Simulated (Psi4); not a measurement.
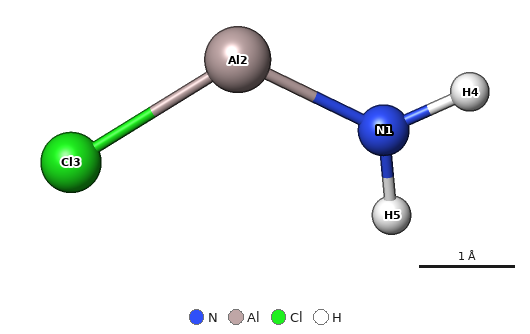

The input geometry (ball-and-stick view, seen at a tilt; atoms are numbered from 1 in the order of the input). Sticks mark near contacts. Bond lengths as drawn: Al–Cl 2.12 Å, Al–N 1.76 Å and H–N 1.01 Å.

## Single-point calculation, with input and output: AlNH2Cl (charge −1)

- system: AlNH2Cl, charge −1
- method: MP2/cc-pwCVTZ, RHF (Psi4 1.11)

The geometry is that of the parent species in another charge or spin state. The geometry comes from this level: PBE0-D4/def2-TZVP.

Input file (job.in):
```
memory 1600 mb

molecule system {
  -1 1
  N     -1.03821553     0.87248655    -0.43841646
  Al     0.76080374    -0.55104414     1.98251168
  Cl     3.60370772    -3.11748119     0.83299128
  H     -2.44454971     2.12272936    -0.15779213
  H     -0.78725990     0.53422558    -2.29771799
  units au
  symmetry c1
}

set basis cc-pwCVTZ
set puream true
set scf_type df
set num_frozen_docc 0

energy('mp2')
```

Hardware: 1 thread of Intel Xeon (Granite Rapids), 12 GiB of memory available, shared host.

Run as:
```bash
psi4 job.in job.out -n 1
```

The program's output:
```
Psi4 1.11 release

   => Loading Basis Set <=

    Name: CC-PWCVTZ
    Role: ORBITAL
    Keyword: BASIS

         ---------------------------------------------------------
                                   SCF
                              RHF Reference
                        1 Threads,   1525 MiB Core
         ---------------------------------------------------------

  ==> Geometry <==

    Molecular point group: c1
    Full point group: C1

    Geometry (in Bohr), charge = -1, multiplicity = 1:

       Center              X                  Y                   Z               Mass
    ------------   -----------------  -----------------  -----------------  -----------------
         N           -2.689508760748     2.270315925759    -1.387587957832    14.003074004430
         AL          -0.890489490748     0.846785235759     1.033340182168    26.981538530000
         CL           1.952414489252    -1.719651814241    -0.116180217832    34.968852682000
         H           -4.095842940748     3.520558735759    -1.106963627832     1.007825032230
         H           -2.438553130748     1.932054955759    -3.246889487832     1.007825032230

  Running in c1 symmetry.

  Rotational constants: A =      0.93283  B =      0.12195  C =      0.10785 [cm^-1]
  Rotational constants: A =  27965.66065  B =   3655.97428  C =   3233.28432 [MHz]
  Nuclear repulsion =  119.524169408045751

  Charge       = -1
  Multiplicity = 1
  Electrons    = 40
  Nalpha       = 20
  Nbeta        = 20

  ==> Algorithm <==

  SCF Algorithm Type is DF.
  DIIS enabled.
  MOM disabled.
  Fractional occupation disabled.
  Guess Type is SAD.
  Energy threshold   = 1.00e-08
  Density threshold  = 1.00e-08
  Integral threshold = 1.00e-12

  ==> Primary Basis <==

  Basis Set: CC-PWCVTZ
    Blend: CC-PWCVTZ
    Number of shells: 65
    Number of basis functions: 189
    Number of Cartesian functions: 217
    Spherical Harmonics?: true
    Max angular momentum: 3

   => Loading Basis Set <=

    Name: (CC-PWCVTZ AUX)
    Role: JKFIT
    Keyword: DF_BASIS_SCF

  ==> Integral Setup <==

  DFHelper Memory: AOs need 0.102 GiB; user supplied 1.118 GiB.
  SCF_SUBTYPE=INCORE selected. In-core MEM_DF algorithm will be used.
  Using in-core AOs.

  ==> MemDFJK: Density-Fitted J/K Matrices <==

    J tasked:                   Yes
    K tasked:                   Yes
    wK tasked:                   No
    Memory [MiB]:              1144
    Algorithm:                 Core
    Schwarz Cutoff:           1E-12
    Mask sparsity (%):       7.8889
    Fitting Condition:        1E-10

   => Auxiliary Basis Set <=

  Basis Set: (CC-PWCVTZ AUX)
    Blend: CC-PVTZ-JKFIT
    Number of shells: 119
    Number of basis functions: 381
    Number of Cartesian functions: 456
    Spherical Harmonics?: true
    Max angular momentum: 4

  Minimum eigenvalue in the overlap matrix is 1.1184069676E-03.
  Reciprocal condition number of the overlap matrix is 1.8040542262E-04.
    Using symmetric orthogonalization.

  ==> Pre-Iterations <==

  SCF Guess: Superposition of Atomic Densities via on-the-fly atomic UHF (no occupation information).

   -------------------------
    Irrep   Nso     Nmo
   -------------------------
     A        189     189
   -------------------------
    Total     189     189
   -------------------------

  ==> Iterations <==

                           Total Energy        Delta E     RMS |[F,P]|

   @DF-RHF iter SAD:  -756.34639914336651   -7.56346e+02   0.00000e+00
   @DF-RHF iter   1:  -756.99647286286995   -6.50074e-01   3.31457e-03 ADIIS/DIIS
   @DF-RHF iter   2:  -757.11232524528441   -1.15852e-01   2.03390e-03 ADIIS/DIIS
   @DF-RHF iter   3:  -757.17062795137281   -5.83027e-02   2.07050e-04 ADIIS/DIIS
   @DF-RHF iter   4:  -757.17170689320540   -1.07894e-03   7.26475e-05 DIIS
   @DF-RHF iter   5:  -757.17186776455230   -1.60871e-04   1.41624e-05 DIIS
   @DF-RHF iter   6:  -757.17187909916220   -1.13346e-05   4.32173e-06 DIIS
   @DF-RHF iter   7:  -757.17188030296813   -1.20381e-06   1.30882e-06 DIIS
   @DF-RHF iter   8:  -757.17188042339887   -1.20431e-07   3.10001e-07 DIIS
   @DF-RHF iter   9:  -757.17188042987277   -6.47390e-09   8.42403e-08 DIIS
   @DF-RHF iter  10:  -757.17188043031649   -4.43720e-10   1.91718e-08 DIIS
   @DF-RHF iter  11:  -757.17188043034048   -2.39879e-11   7.04743e-09 DIIS
  Energy and wave function converged.

  ==> Post-Iterations <==

    Orbital Energies [Eh]
    ---------------------

    Doubly Occupied:

       1A   -104.612839     2A    -58.244688     3A    -15.337258
       4A    -10.341154     5A     -7.807290     6A     -7.806760
       7A     -7.806665     8A     -4.657273     9A     -2.970693
      10A     -2.969332    11A     -2.969179    12A     -0.929092
      13A     -0.876275    14A     -0.462602    15A     -0.403905
      16A     -0.325843    17A     -0.275296    18A     -0.272075
      19A     -0.219138    20A     -0.026842

    Virtual:

      21A      0.264824    22A      0.286440    23A      0.298746
      24A      0.357737    25A      0.358554    26A      0.407789
      27A      0.475293    28A      0.487159    29A      0.491257
      30A      0.497050    31A      0.515456    32A      0.553926
      33A      0.559405    34A      0.679756    35A      0.693452
      36A      0.698335    37A      0.746393    38A      0.793156
      39A      0.828765    40A      0.833204    41A      0.835743
      42A      0.877518    43A      0.884783    44A      0.898514
      45A      0.903281    46A      0.959853    47A      1.003154
      48A      1.009140    49A      1.030976    50A      1.098587
      51A      1.101805    52A      1.140627    53A      1.153126
      54A      1.168075    55A      1.214668    56A      1.224226
      57A      1.228686    58A      1.249345    59A      1.308379
      60A      1.375909    61A      1.395957    62A      1.478089
      63A      1.519766    64A      1.561905    65A      1.580644
      66A      1.685482    67A      1.731482    68A      1.759860
      69A      1.902342    70A      1.978190    71A      1.982501
      72A      2.092827    73A      2.227763    74A      2.249004
      75A      2.360625    76A      2.369814    77A      2.432397
      78A      2.445749    79A      2.473586    80A      2.486561
      81A      2.530599    82A      2.617711    83A      2.618607
      84A      2.675234    85A      2.697069    86A      2.739251
      87A      2.744389    88A      2.757454    89A      2.836195
      90A      2.859277    91A      3.001092    92A      3.225734
      93A      3.311678    94A      3.335888    95A      3.465536
      96A      3.515297    97A      3.525184    98A      3.568291
      99A      3.613110   100A      3.661061   101A      3.697828
     102A      3.700160   103A      3.828165   104A      3.877189
     105A      3.994799   106A      4.025445   107A      4.066564
     108A      4.228689   109A      4.242763   110A      4.293235
     111A      4.383869   112A      4.394057   113A      4.416927
     114A      4.524637   115A      4.567353   116A      4.708923
     117A      4.763064   118A      4.857290   119A      4.904682
     120A      5.051219   121A      5.313166   122A      5.327957
     123A      5.401580   124A      5.405967   125A      5.437960
     126A      5.492102   127A      5.514422   128A      5.537206
     129A      5.612286   130A      5.640393   131A      5.902774
     132A      6.122440   133A      6.210124   134A      6.246621
     135A      6.298837   136A      6.410155   137A      6.655545
     138A      7.460619   139A      7.497681   140A      7.731371
     141A      7.739695   142A      7.840820   143A      7.867412
     144A      7.941935   145A      8.303636   146A      8.520368
     147A      8.793014   148A     10.062587   149A     10.062929
     150A     10.081614   151A     10.089587   152A     10.141573
     153A     10.164071   154A     10.205624   155A     10.990344
     156A     11.012522   157A     11.404710   158A     13.671911
     159A     13.700301   160A     13.706298   161A     13.918108
     162A     13.955875   163A     14.963401   164A     15.737016
     165A     15.847381   166A     15.879829   167A     17.738667
     168A     22.115193   169A     22.134490   170A     22.282800
     171A     22.503074   172A     22.864592   173A     31.847510
     174A     31.995717   175A     32.133466   176A     32.174933
     177A     32.180759   178A     32.242193   179A     32.257134
     180A     32.305732   181A     33.782894   182A     44.245302
     183A     44.261460   184A     44.568237   185A     70.334684
     186A     70.899223   187A     70.984925   188A     83.540787
     189A     89.756674

    Final Occupation by Irrep:
              A
    DOCC [    20 ]
    NA   [    20 ]
    NB   [    20 ]

  @DF-RHF Final Energy:  -757.17188043034048

   => Energetics <=

    Nuclear Repulsion Energy =            119.5241694080457506
    One-Electron Energy =               -1294.7636984198352366
    Two-Electron Energy =                 418.0676485814490775
    Total Energy =                       -757.1718804303404795

Computation Completed

Properties will be evaluated at   0.000000,   0.000000,   0.000000 [a0]

Properties computed using the SCF density matrix

 Multipole Moments:

 ------------------------------------------------------------------------------------
     Multipole            Electronic (a.u.)      Nuclear  (a.u.)        Total (a.u.)
 ------------------------------------------------------------------------------------

 L = 1.  Multiply by 2.5417464519 to convert [e a0] to [Debye]
 Dipole X            :          3.9792718           -3.7462745            0.2329974
 Dipole Y            :         -3.4427004            3.1189524           -0.3237480
 Dipole Z            :          0.7353162           -2.6086102           -1.8732940
 Magnitude           :                                                    1.9152887

 ------------------------------------------------------------------------------------

	total time  =          3 seconds =       0.05 minutes

  //>>>>>>>>>>>>>>>>>>>>>>>>>>>>>>>>>>>//
  //               DFMP2               //
  //<<<<<<<<<<<<<<<<<<<<<<<<<<<<<<<<<<<//

   => Loading Basis Set <=

    Name: (CC-PWCVTZ AUX)
    Role: RIFIT
    Keyword: DF_BASIS_MP2

	 --------------------------------------------------------
	                          DF-MP2
	      2nd-Order Density-Fitted Moller-Plesset Theory
	              RMP2 Wavefunction,   1 Threads

	 --------------------------------------------------------

   => Auxiliary Basis Set <=

  Basis Set: (CC-PWCVTZ AUX)
    Blend: CC-PWCVTZ-RI
    Number of shells: 145
    Number of basis functions: 523
    Number of Cartesian functions: 656
    Spherical Harmonics?: true
    Max angular momentum: 4

	 --------------------------------------------------------
	                 NBF =   189, NAUX =   523
	 --------------------------------------------------------
	   CLASS    FOCC     OCC    AOCC    AVIR     VIR    FVIR
	   PAIRS       0      20      20     169     169       0
	 --------------------------------------------------------

	-----------------------------------------------------------
	 ==================> DF-MP2 Energies <====================
	-----------------------------------------------------------
	 Reference Energy          =    -757.1718804303404795 [Eh]
	 Singles Energy            =      -0.0000000000000000 [Eh]
	 Same-Spin Energy          =      -0.2936915033860390 [Eh]
	 Opposite-Spin Energy      =      -0.8316688490962054 [Eh]
	 Correlation Energy        =      -1.1253603524822444 [Eh]
	 Total Energy              =    -758.2972407828227688 [Eh]
	-----------------------------------------------------------
	 ================> DF-SCS-MP2 Energies <==================
	-----------------------------------------------------------
	 SCS Same-Spin Scale       =       0.3333333333333333 [-]
	 SCS Opposite-Spin Scale   =       1.2000000000000000 [-]
	 SCS Same-Spin Energy      =      -0.0978971677953463 [Eh]
	 SCS Opposite-Spin Energy  =      -0.9980026189154465 [Eh]
	 SCS Correlation Energy    =      -1.0958997867107929 [Eh]
	 SCS Total Energy          =    -758.2677802170512678 [Eh]
	-----------------------------------------------------------

	total time  =          0 seconds =       0.00 minutes

    Psi4 run time: 0:00:03.66
```

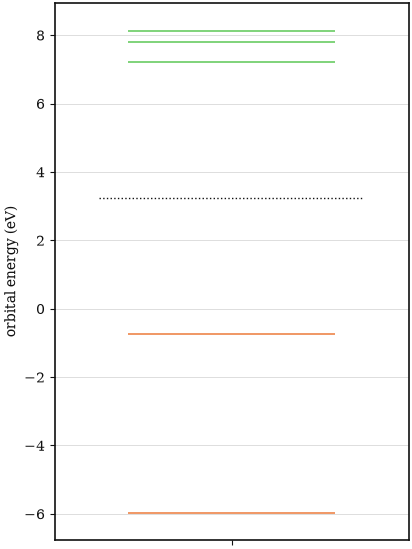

Orbital energies near the frontier (SCF reference); the dotted line parts filled from empty levels, and levels within 0.02 eV of each other stand side by side. Highest filled −0.73 eV, lowest empty 7.21 eV, 7.94 eV apart.

Results in brief:

- outcome: converged
- total energy: −758.297241 hartree
- SCF energy: −757.171880 hartree
- MP2 energy: −758.297241 hartree
- correlation energy: −1.125360 hartree
- basis functions: 189
- HOMO of the SCF reference: −0.73 eV
- LUMO of the SCF reference: 7.21 eV
- wall time: 4.8 s
- peak memory: 0.42 GiB
